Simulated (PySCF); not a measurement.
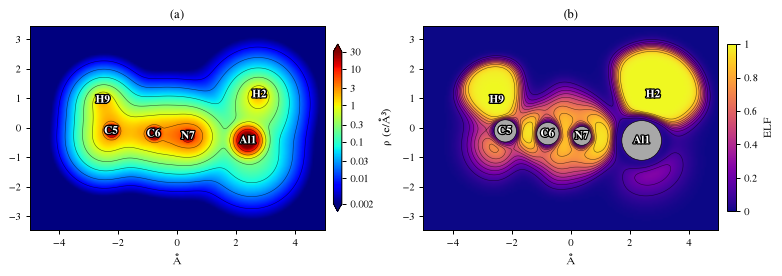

*C2H6AlN. (a) total electron density; (b) ELF on the plane of atoms H2, Al1 and N7. Grey discs cover the atomic cores in the ELF map.*

Geometry: PBE0-D3(BJ)/def2-SVPD.

Method: wB97M-D3(BJ)/def2-TZVPD, SCF density, gas phase (PySCF).

Input

```
{"job": {"kind": "inter", "xc": "wB97M-D3(BJ)", "basis": "def2-TZVPD", "pairs": false}, "charge": 0, "multiplicity": 1, "parts": [{"atoms": "0-3", "charge": 0, "multiplicity": 1}, {"atoms": "4-9", "charge": 0, "multiplicity": 1}]}
Al     0.032949     0.394867     0.080460
H     -0.706973     1.815405     0.129517
H      1.635962     0.394471     0.103639
H     -0.696905    -0.792298    -0.711682
C     -0.745911    -1.040131     4.414572
C     -0.506062    -0.586045     3.063447
N     -0.315611    -0.226158     1.987055
H      0.207424    -1.107590     4.955972
H     -1.406709    -0.331323     4.931657
H     -1.221713    -2.029842     4.393636
```

Launched as:

```sh
OMP_NUM_THREADS=1 python cluster_run.py task.json out
```

> What do the fields say about this system?

- Atoms in the plane: Al, H, C and N.
- C–N (1.15 Å): ρ is about 3.7 e/Å³ halfway; the ELF peaks at about 0.85 between the atoms; a multiple bond.
- C–C (1.45 Å): ρ is about 1.9 e/Å³ halfway; the ELF peaks at about 0.95 between the atoms; a covalent bond.
- Al–N (2.04 Å): ρ at the midpoint is about 0.43 e/Å³; the ELF peaks at about 0.95 in the valence shell of N, 0.7 Å from its nucleus, and is about 0.65 at the midpoint.
- C–H (1.10 Å): the density is about 2 e/Å³ at the midpoint; the ELF climbs to about 1 towards the hydrogen, as it does in any bond to H: a covalent bond by its length.
- Al–H (1.60 Å): ρ at the midpoint is about 0.52 e/Å³; the ELF climbs to about 1 towards the hydrogen.

The PySCF run behind this (10 atoms in its input) took 69 s (wall time) on one thread of Arm Neoverse V1, with a peak memory of 0.66 GiB. The host was shared with other jobs.
